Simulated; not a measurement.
# CrWN2: one candidate of a structure search, part 3 of 3

Where does this trial cell of CrWN2 go when cell and atoms are let free?

DFT PBE, scalar-relativistic, plane waves, PAW. The steps go on from the part before.

### Step 4. Final relaxation

The end of the coarse run is made exact in the group found at a tolerance of 0.06 Å and reduced to its primitive cell.

The input, input.yaml:

```yaml
crystal:
  lattice:
    - [2.810202136, 0.0, 0.0]
    - [-1.405101068, 2.4337064396, 0.0]
    - [0.0, 0.0, 5.4284618322]
  atoms:
    - { symbol: Cr, position: [0.0, 0.0, 0.5], spin: 0.83 }
    - { symbol: W, position: [0.0, 0.0, 0.0] }
    - { symbol: "N", position: [0.3333333333, 0.6666666667, 0.732464866] }
    - { symbol: "N", position: [0.6666666667, 0.3333333333, 0.267535134] }
basis:
  ecutwfc: 420
kpoints:
  mp_grid: { grid: [18, 18, 8] }
hamiltonian:
  xc: pbe
scf:
  occupations: { method: gaussian, width: 0.1 }
output:
  forces: true
  stress: true
  eigenvalues: true
  populations: true
  write_density: true
  write_potential: true
  elf: true
  volumetric_format: npy
magnetization:
  spin_polarized: true
relax:
  adjacent_minimum: "off"
  f_tol: 0.01
  max_steps: 80
  cell: { stress_tol: 0.05 }
```

Launch:

```bash
$ dft run input.yaml --threads 1 --pin off --max-ram 2560MiB --backend cpu --events-out ev --progress --plain --runs-dir out
```

Log:

```text
Warning: RAYON_NUM_THREADS=1 ignored (pool sized by the plan → 1); use --threads N
Engine: dft, x86_64-unknown-linux-gnu
Pseudopotentials: kind: paw
Pseudopotential: Cr, paw, valence charge 14, recommended cutoff 420 eV (normal), Cr.paw
Pseudopotential: W, paw, valence charge 14, recommended cutoff 420 eV (normal), W.paw
Pseudopotential: N, paw, valence charge 5, recommended cutoff 420 eV (normal), N.paw
Functional definition: PBE
  parameter kappa = 0.804
  parameter beta = 0.06672455060314922
  exchange = pbe_x(kappa = kappa, mu = beta*pi^2/3)
  correlation = pbe_c(beta = beta)
Crystal: 4 atoms, lattice volume = 37.126 Å³
Basis set: ecut = 420 eV, 727 PW (Γ), exchange–correlation on 40×40×80 points (8 copies of the dense FFT grid, shifted against one another)
Bands: 24, of which v1, the nominal top of the filled ones, is band 19 counted from 1 (18 counted from 0)
Symmetry: 12 space group operations
Space group: P-3m1 (ITA 164), of the structure as read, at distance tolerance 3.3e-5 Å
Magnetic group: BNS 164.85 (UNI 1315), of the structure as read, at distance tolerance 3.3e-5 Å
k-points: 266 of 2592
Non-local potential: Cr, projectors of the file, l = 0: 3, l = 1: 2, l = 2: 3, l = 3: 1
Non-local potential: W, projectors of the file, l = 0: 3, l = 1: 2, l = 2: 2, l = 3: 1
Non-local potential: N, projectors of the file, l = 0: 2, l = 1: 2, l = 2: 1
PAW form: soft (Blöchl's): semilocal exchange-correlation on the pseudo side does not see the compensation charge
PAW one-centre angular grid: Cr, 590 points (default); XC on 64 Gauss nodes
PAW one-centre angular grid: W, 590 points (default); XC on 64 Gauss nodes
PAW one-centre angular grid: N, 110 points (default); XC on 64 Gauss nodes
Initial density: superposition of atomic densities (chi_scale 0.1, normalization cell, long waves kept (reshape's long-wave potential 0.38 eV rms))
Starting moments: Σ|m| = 0.83 μB on 1 of 4 sites
Initial wavefunctions: pseudopotential atomic-orbital guess
Functional: x = pbe(κ = 0.804, μ = 0.2195149727645171), c = pbe(β = 0.06672455060314922)
SCF iter   1: F=—  HF=-14535.476103 eV  |F-HF|=—  |Δ(HF+E_count)|=         —  Δρ=7.98e-2 (↑7.98e-2 ↓7.60e-2)  dr2=2.47e1  dr2_m=2.14e-2  M=0.740 μB ∫|m|=0.762 μB  β_m=0.30  ethr=3.10e-3  ⟨swp⟩=4.7  Hψ=45734  notcnv=0
Mixer restart at iter 1: flushing history
preconditioner: auto → Kerker (q_TF=auto, 2.739 Å⁻¹)  [metal: Δε(μ)=0.001 eV  Ē_g=9.553 eV  σ=0.100 eV  W_gap=0.00  n_scr=10 (ndim 8)  ℏωp=28.6 eV  f_vac=0.000  D(μ)=3.29/eV (n_scr^D=36)]
spin=Collinear: Kerker preconditioning applied to the charge; magnetization (m = ρ↑ − ρ↓) channel mixes plain (no charge-response kernel on spin).
SCF iter   2: F=—  HF=-14533.294348 eV  |F-HF|=—  |Δ(HF+E_count)|=    2.18e0  Δρ=4.30e-2 (↑4.30e-2 ↓4.19e-2)  dr2=9.00e0  dr2_m=7.80e-3  M=0.711 μB ∫|m|=0.737 μB  β_m=0.47  ethr=3.10e-3  ⟨swp⟩=2.2  Hψ=23797  notcnv=0  defer=195
SCF iter   3: F=—  HF=-14531.949346 eV  |F-HF|=—  |Δ(HF+E_count)|=    1.35e0  Δρ=1.58e-2 (↑1.58e-2 ↓1.58e-2)  dr2=6.24e-1  dr2_m=1.27e-3  M=0.669 μB ∫|m|=0.707 μB  β_m=0.65  ethr=3.10e-3  ⟨swp⟩=3.6  Hψ=24361  notcnv=0  defer=198
SCF iter   4: F=—  HF=-14531.839172 eV  |F-HF|=—  |Δ(HF+E_count)|=   1.10e-1  Δρ=1.33e-2 (↑1.33e-2 ↓9.47e-3)  dr2=1.66e-1  dr2_m=1.73e-3  M=0.631 μB ∫|m|=0.672 μB  β_m=0.57  ethr=1.64e-3  ⟨swp⟩=2.4  Hψ=22093  notcnv=0  defer=222
SCF iter   5: F=—  HF=-14531.873915 eV  |F-HF|=—  |Δ(HF+E_count)|=         —  Δρ=1.09e-2 (↑1.09e-2 ↓5.36e-3)  dr2=2.33e-2  dr2_m=1.93e-2  M=0.510 μB ∫|m|=0.546 μB  β_m=0.57  ethr=4.37e-4  ⟨swp⟩=2.0  Hψ=23118  notcnv=0  defer=234
Mixer restart at iter 5: flushing history
SCF iter   6: F=—  HF=-14531.882067 eV  |F-HF|=—  |Δ(HF+E_count)|=   8.15e-3  Δρ=6.95e-3 (↑6.95e-3 ↓5.17e-3)  dr2=4.68e-3  dr2_m=1.15e-2  M=0.465 μB ∫|m|=0.497 μB  β_m=0.74  ethr=6.14e-5  ⟨swp⟩=1.8  Hψ=18293  notcnv=0  defer=211
SCF iter   7: F=—  HF=-14531.883638 eV  |F-HF|=—  |Δ(HF+E_count)|=   1.57e-3  Δρ=4.75e-3 (↑4.75e-3 ↓3.35e-3)  dr2=2.00e-3  dr2_m=5.28e-3  M=0.358 μB ∫|m|=0.381 μB  β_m=0.89  ethr=1.23e-5  ⟨swp⟩=2.4  Hψ=24251  notcnv=0  defer=212
SCF iter   8: F=—  HF=-14531.883809 eV  |F-HF|=—  |Δ(HF+E_count)|=   1.71e-4  Δρ=4.14e-3 (↑1.14e-3 ↓4.14e-3)  dr2=7.40e-3  dr2_m=1.81e-3  M=0.238 μB ∫|m|=0.253 μB  β_m=0.95  ethr=5.27e-6  ⟨swp⟩=2.1  Hψ=23891  notcnv=0  defer=211
SCF iter   9: F=—  HF=-14531.884098 eV  |F-HF|=—  |Δ(HF+E_count)|=   2.88e-4  Δρ=3.53e-3 (↑3.53e-3 ↓2.03e-3)  dr2=1.77e-3  dr2_m=2.46e-3  M=0.168 μB ∫|m|=0.180 μB  β_m=0.15  ethr=5.27e-6  ⟨swp⟩=2.0  Hψ=25194  notcnv=0  defer=192
SCF iter  10: F=—  HF=-14531.884525 eV  |F-HF|=—  |Δ(HF+E_count)|=   4.28e-4  Δρ=2.51e-3 (↑2.51e-3 ↓2.16e-3)  dr2=3.56e-4  dr2_m=1.77e-3  M=0.137 μB ∫|m|=0.147 μB  β_m=0.17  ethr=4.67e-6  ⟨swp⟩=2.0  Hψ=16831  notcnv=0  defer=192
SCF iter  11: F=—  HF=-14531.884758 eV  |F-HF|=—  |Δ(HF+E_count)|=   2.32e-4  Δρ=1.32e-3 (↑1.32e-3 ↓1.21e-3)  dr2=5.46e-4  dr2_m=4.43e-4  M=0.061 μB ∫|m|=0.065 μB  β_m=0.55  ethr=9.38e-7  ⟨swp⟩=2.0  Hψ=22656  notcnv=0  defer=190
SCF iter  12: F=—  HF=-14531.884797 eV  |F-HF|=—  |Δ(HF+E_count)|=   3.92e-5  Δρ=4.64e-4 (↑4.64e-4 ↓2.19e-4)  dr2=6.38e-5  dr2_m=3.71e-5  M=0.016 μB ∫|m|=0.017 μB  β_m=0.62  ethr=9.38e-7  ⟨swp⟩=2.0  Hψ=22680  notcnv=0  defer=184
SCF iter  13: F=—  HF=-14531.884805 eV  |F-HF|=—  |Δ(HF+E_count)|=   7.96e-6  Δρ=1.11e-4 (↑1.01e-4 ↓1.11e-4)  dr2=6.72e-7  dr2_m=3.64e-6  M=0.005 μB ∫|m|=0.005 μB  β_m=0.81  ethr=1.68e-7  ⟨swp⟩=1.9  Hψ=17078  notcnv=0  defer=184
SCF iter  14: F=—  HF=-14531.884805 eV  |F-HF|=—  |Δ(HF+E_count)|=   4.48e-7  Δρ=8.83e-5 (↑8.83e-5 ↓6.55e-5)  dr2=3.23e-7  dr2_m=1.99e-6  M=-0.004 μB ∫|m|=0.004 μB  β_m=0.91  ethr=1.77e-9  ⟨swp⟩=3.0  Hψ=25106  notcnv=0  defer=183
SCF iter  15: F=—  HF=-14531.884805 eV  |F-HF|=—  |Δ(HF+E_count)|=   1.00e-7  Δρ=7.55e-6 (↑7.55e-6 ↓6.80e-6)  dr2=1.14e-8  dr2_m=1.41e-8  M=0.000 μB ∫|m|=0.000 μB  β_m=0.90  ethr=8.50e-10  ⟨swp⟩=2.6  Hψ=23061  notcnv=0  defer=182
SCF iter  16: F=—  HF=-14531.884805 eV  |F-HF|=—  |Δ(HF+E_count)|=   1.53e-9  Δρ=3.54e-6 (↑3.54e-6 ↓1.42e-6)  dr2=6.73e-9  dr2_m=1.51e-9  M=0.000 μB ∫|m|=0.000 μB  β_m=0.95  ethr=3.01e-11  ⟨swp⟩=2.0  Hψ=21970  notcnv=0  defer=182
SCF iter  17: F=—  HF=-14531.884805 eV  |F-HF|=—  |Δ(HF+E_count)|=  1.95e-10  Δρ=4.74e-7 (↑4.74e-7 ↓4.13e-7)  dr2=6.57e-11  dr2_m=4.92e-11  M=0.000 μB ∫|m|=0.000 μB  β_m=0.98  ethr=1.77e-11  ⟨swp⟩=1.5  Hψ=15136  notcnv=0  defer=182
SCF iter  18: F=-14531.884805 eV  HF=-14531.884805 eV  |F-HF|=3.64e-12  |Δ(HF+E_count)|=    0.00e0  Δρ=5.06e-8 (↑4.14e-8 ↓5.06e-8)  dr2=3.26e-12  dr2_m=1.62e-13  M=0.000 μB ∫|m|=0.000 μB  ethr=1.00e-12  ⟨swp⟩=6.8  Hψ=61206  notcnv=0
WARN: the starting moments were not kept: the SCF closed with an absolute magnetisation of 1.2e-6 μB, where they sum to 0.83 μB in size (1 site). That is at most 0.1 of that sum. Measured as dr2_m measures the in/out step, that magnetisation stands 8.4e-13 eV from none, at or under the dr2_threshold of 1.0e-7 eV: it is no larger than a step whose dr2_m would equal this threshold. The system may hold no moment; this SCF shows only that its start led to no more than that. To try another start: raise the starting moments (crystal.atoms[].spin, magnetization.per_species, magnetization.initial_magnetization, or on a non-collinear deck that types none of these the spinor_matrix: blocks that start its atoms; where the total moment is fixed, keep their sum and leave initial_magnetization as it is; typed ones take the place of any that the run laid by itself, positive ones on a crystal's lanthanoids without a Hubbard term where scf.initial_density.shell_occupations: [] is typed) or, if the notice of its spin-set hold's release reads "site moments contracting" or "site moments show no strong build", lengthen the hold (scf.mixing.spin_hold: { on: { confirm: 4 } }). Each may lead to a state that holds a moment. A second SCF, from the converged charge density, with the starting moments and any scf.initial_density.shell_occupations laid on it anew, would have followed, and was not run: the deck does not ask for one (magnetization.retry_lost_moments is false, the default). To let it run, set magnetization.retry_lost_moments: true and run the deck again, where that key's refused combinations let it; where memory then withholds it, that run's warning says so.
SCF 1 converged in 18 iterations: F = -14531.884805 eV  dr2 = 3.26e-12
relax step   1: F+E_penalty+E_count = -14531.88480540 eV  Δ(F+E_penalty+E_count) = +0.000e0 eV  max|allowed force component| = 1.015e-1 eV/Å  Δτ_max = 0.0000 Å  P = -1.555 GPa  Ω = 37.126 Å³  (18 SCF iters, accepted)
[... 20 lines left out ...]
relax step   2: F+E_penalty+E_count = -14531.88718917 eV  Δ(F+E_penalty+E_count) = -2.384e-3 eV  max|allowed force component| = 1.149e-2 eV/Å  Δτ_max = 0.0038 Å  P = +0.391 GPa  Ω = 36.908 Å³  energy of the carried Pulay correction = +7.790e-4 eV  (12 SCF iters, dr2 threshold 4.00e-7 eV, accepted)
[... 16 lines left out ...]
relax step   3: F+E_penalty+E_count = -14531.88742941 eV  Δ(F+E_penalty+E_count) = -2.402e-4 eV  max|allowed force component| = 1.763e-2 eV/Å  Δτ_max = 0.0001 Å  P = +0.056 GPa  Ω = 36.953 Å³  energy of the carried Pulay correction = +6.168e-4 eV  (9 SCF iters, dr2 threshold 4.00e-7 eV, accepted)
[... 12 lines left out ...]
relax step   4: F+E_penalty+E_count = -14531.88743351 eV  Δ(F+E_penalty+E_count) = -4.097e-6 eV  max|allowed force component| = 9.905e-3 eV/Å  Δτ_max = 0.0004 Å  P = +0.050 GPa  Ω = 36.956 Å³  energy of the carried Pulay correction = +6.088e-4 eV  (7 SCF iters, dr2 threshold 1.94e-8 eV, accepted)
[... 13 lines left out ...]
relax step   5: F+E_penalty+E_count = -14531.88741814 eV  Δ(F+E_penalty+E_count) = +1.536e-5 eV  max|allowed force component| = 2.302e-4 eV/Å  Δτ_max = 0.0005 Å  P = +0.005 GPa  Ω = 36.962 Å³  energy of the carried Pulay correction = +5.869e-4 eV  (8 SCF iters, dr2 threshold 1.13e-8 eV, accepted)
[... 13 lines left out ...]
relax step   6: F+E_penalty+E_count = -14531.88684641 eV  Δ(F+E_penalty+E_count) = +5.717e-4 eV  max|allowed force component| = 2.521e-4 eV/Å  Δτ_max = 0.0000 Å  P = -0.015 GPa  Ω = 36.962 Å³  stress off target by 2.69e-2 GPa  SCF on the basis re-selected at this cell (its energy is not comparable with the rows above)  (8 SCF iters)
basis re-selected at this cell: Δ(F+E_penalty+E_count) = +5.717e-4 eV, ΔP = -0.020 GPa vs the last step (what re-selecting the basis moved, of the pressure what is left beyond the Pulay correction that the steps carried, after the strain that the cell walked since its last selection, with what the two solves' SCF thresholds leave and, on support functions, any second-order correction that the steps lacked; it is no measure of the basis error at this ecutwfc). This SCF's stress stands 2.69e-2 GPa from its target on what of the cell is left free (relax.cell.stress_tol is 5.00e-2 GPa) and its largest allowed force component is 2.52e-4 eV/Å (relax.f_tol is 1.00e-2 eV/Å): within both
SCF converged after 8 iterations
Magnetization: -0.0000 μB (19.0000 up, 19.0000 down)
Absolute magnetization: 0.0000 μB (∫|ρ↑−ρ↓|, with the PAW one-centre terms)
Spin contamination: 0.0000 ħ² per cell (⟨S²⟩ above its minimum at these occupations)
Per-site moments (μB) at R_I (Å): [(-5.455971007923223e-6, 0.8479636425445469), (3.629409157919663e-8, 0.8961070747108243), (-9.058574340315531e-9, 0.8479636425445469), (-9.058574213671509e-9, 0.8479636425445469)]
Free energy (F): -14531.886846 eV
Harris-Foulkes:  -14531.886846 eV  (|F-HF|=3.46e-11)
Internal energy: -14531.873796 eV  (E = F + TS)
E sigma→0 (E₀):  -14531.880321 eV
Entropy (-TS):   -0.013051 eV (-3.263 meV/atom)
Fermi energy:    20.593568 eV
--- Per-component energies (eV) ---
  E_band       = -159.861961
  E_kinetic    = 1059.936368
  E_local      = -2068.453615  (includes V_loc(G=0)·N_el)
  E_nonlocal   = 169.423646
  E_hartree    = 826.483134
  E_xc         = -528.613078
  E_vxc        = -572.406385  (∫ρ·V_xc dr)
  E_paw        = -10011.339137  (= ΣΔE_a)
  E_vpaw       = -401.328507  (= ΣTr[D̂ρ^β])
  E_aug_tail   = 0.000415  (compensation charges beyond the density's cutoff)
  E_ewald      = -3979.311530
  E_smearing   = -0.013051  (= −TS)
  E_closure    = 0.000000  (closes the sum)
  Σ components = -14531.886846   (vs F -14531.886846, Δ=0.00e0)
--- Forces (eV/Å), atoms counted from 1 ---
  atom   1  Cr    -0.00000000     0.00000000     0.00000000
  atom   2  W      0.00000000    -0.00000000     0.00000000
  atom   3  N      0.00000000     0.00000000     0.00025208
  atom   4  N     -0.00000000    -0.00000000    -0.00025208
  max |Σ_I F_I| component: 5.42e-20 eV/Å
--- Stress (GPa, compression-positive) ---
       -0.026934       0.000000      -0.000000
       -0.000000      -0.026934       0.000000
       -0.000000       0.000000       0.008977
  P = ⅓ Tr σ = -0.0150 GPa (-0.150 kbar)
--- Band table (eV; the first three rows and the last of 532) ---
  k-point 0 ↑: bands = ["-54.3760", "-51.8912", "-23.4169", "-23.0623", "-23.0623", "-18.8881", "-18.1153", "-18.1153", "2.2626", "4.7252", "10.8422", "15.0983", "15.0983", "15.9282", "17.1817", "18.6260", "18.6260", "19.0672", "19.0672", "19.5304", "19.5304", "21.7945", "21.9796", "21.9796"]
  k-point 1 ↑: bands = ["-54.3760", "-51.8912", "-23.4148", "-23.0623", "-23.0623", "-18.8920", "-18.1153", "-18.1153", "2.3336", "4.5965", "11.0226", "15.1653", "15.1653", "15.6122", "17.4418", "18.0674", "18.0674", "19.5079", "19.5079", "19.6447", "19.6447", "21.5964", "21.9975", "21.9975"]
  k-point 2 ↑: bands = ["-54.3759", "-51.8913", "-23.4097", "-23.0623", "-23.0623", "-18.9012", "-18.1154", "-18.1154", "2.5393", "4.2612", "11.5082", "14.9502", "15.3647", "15.3647", "17.3651", "17.3651", "17.9800", "19.6529", "19.6529", "20.1157", "20.1157", "21.0467", "22.1239", "22.1239"]
  k-point 265 ↓: bands = ["-54.2703", "-51.8441", "-23.3361", "-23.2762", "-23.2762", "-18.9034", "-18.9034", "-18.6659", "4.9388", "4.9388", "12.9573", "12.9573", "13.9486", "14.1411", "14.1411", "14.7204", "19.1576", "19.1576", "20.7654", "21.8018", "21.8018", "22.3850", "22.3850", "22.7218"]
--- Relaxed structure (5 steps of the walk, 5 accepted, 1 SCFs on fresh bases) ---
  F+E_penalty+E_count = -14531.88684641 eV   max|allowed force component| = 2.521e-4 eV/Å   (the final SCF, on the basis selected at the relaxed cell)
  cell:  # Å, volume = 36.9618 Å³
    - [2.801662286544038, -4.224927955717137e-37, -2.894992290496479e-19]
    - [-1.400831143272019, 2.426310712971934, 1.447496145248251e-19]
    - [-5.592250803590143e-19, -1.477192559986614e-33, 5.437402664743603]
  atoms:
    - { symbol: Cr, position: [-2.407412430484045e-34, -5.605443430202051e-35, 0.5] }
    - { symbol: W, position: [-1.275301508750892e-34, -4.945979497237105e-35, -1.9972548504520076e-20] }
    - { symbol: N, position: [0.3333333333333333, 0.6666666666666667, 0.7333094656345996] }
    - { symbol: N, position: [0.6666666666666666, 0.3333333333333333, 0.26669053436540047] }
--- Löwdin populations: 4 sites ---
  site symbol       q [e]    m [muB]
     0     Cr     13.3015    -0.0000
     1      W     13.1955     0.0000
     2      N      5.6769    -0.0000
     3      N      5.6769    -0.0000
  spilling = 0.003927 (of n_electrons = 38.000000)
```

Run time: 7.6 min. Hardware: 1 thread of Intel Xeon at 2.50GHz (Skylake/Cascade Lake), shared host; peak memory 0.68 GiB.

Relaxation path:

```
step  E - E(step 1) (eV/cell)  largest force component (eV/Å)  pressure (GPa)  volume (Å³)
   1                   0.0000                          0.1015           -1.56        37.13
   2                  -0.0024                          0.0115            0.39        36.91
   3                  -0.0026                          0.0176            0.06        36.95
   4                  -0.0026                          0.0099            0.05        36.96
   5                  -0.0026                          0.0002            0.00        36.96
   6                  -0.0020                          0.0003           -0.01        36.96
```

Step 1 is the start. Step 6 repeats the geometry before it on a plane-wave basis chosen anew for that cell, so its energy need not be comparable with the rows above.

|  | before | after | change |
| --- | --- | --- | --- |
| a (Å) | 2.810 | 2.802 | -0.3 % |
| b (Å) | 2.810 | 2.802 | -0.3 % |
| c (Å) | 5.428 | 5.437 | +0.2 % |
| volume (Å³/atom) | 9.28 | 9.24 | -0.4 % |
| shortest distance (Å) | 2.055 | 2.056 | 0.0 % |
| space group (0.01 Å) | P-3m1 | P-3m1 | same |

The run keeps the 12 symmetry operations of the start, so it could not have lowered the symmetry.

Per atom:

```tsv
atom	Löwdin electrons
Cr1	13.30
W2	13.20
N3	5.68
N4	5.68
```

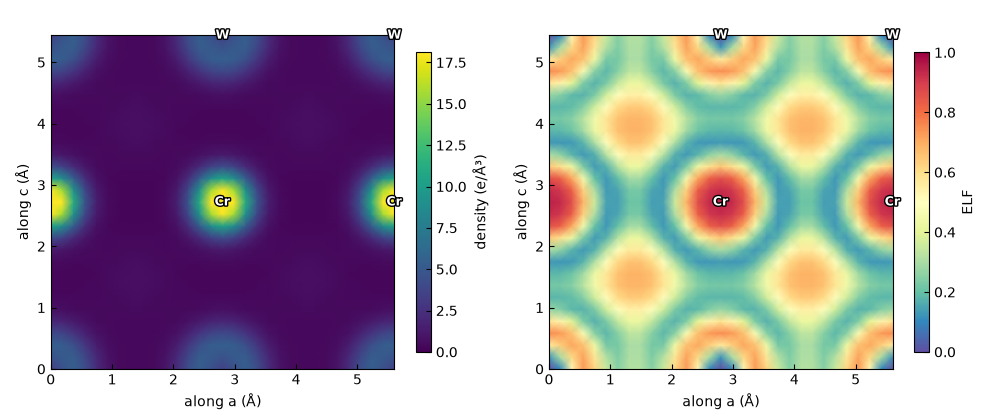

Density (left) and ELF (right) in a lattice plane of the grid's cell (edges 2.80 and 5.44 Å, at 1.000 of the third edge), which holds Cr and W. Only atoms in the plane are labelled; the density scale stops at 18.11 e/Å³. Both are smooth fields of the valence electrons: close to the nuclei they are not physical.

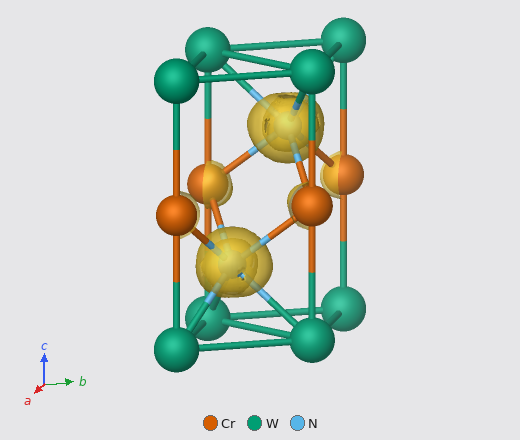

Surface of ELF = 0.77, drawn in one cell.

Maxima of ELF outside the ion cores: 0.83 in the shell around N, 0.7 Å from N; 0.83 beside N, off the lines to its neighbours, 0.7 Å from N.

### Step 5. Results

The summary covers parts 1 to 3. Changes of volume or cell count from the first structure of part 1.

| quantity | value |
| --- | --- |
| symmetry at the end (tolerance 0.05 Å) | space group P-3m1 (No. 164) |
| conventional cell | a = 2.802 Å, b = 2.802 Å, c = 5.437 Å, α = 90.00°, β = 90.00°, γ = 120.00° |
| volume | 9.24 Å³/atom |
| energy over the elements (uncorrected; H, N, O, F and Cl as molecules) | -0.32 eV/atom |
| gap on the mesh | none (metal) |

**Reading.** The space group P-3m1 (No. 164) is kept, and the volume per atom shrinks by 39.6 % from the first guess. A negative formation energy is needed for stability but isn't enough; other structures and compounds were not set against it here. No finished test with a distortion of lower symmetry is shown, so the end may be a saddle point. The runs treat W without spin-orbit coupling. Other magnetic orders were not searched.
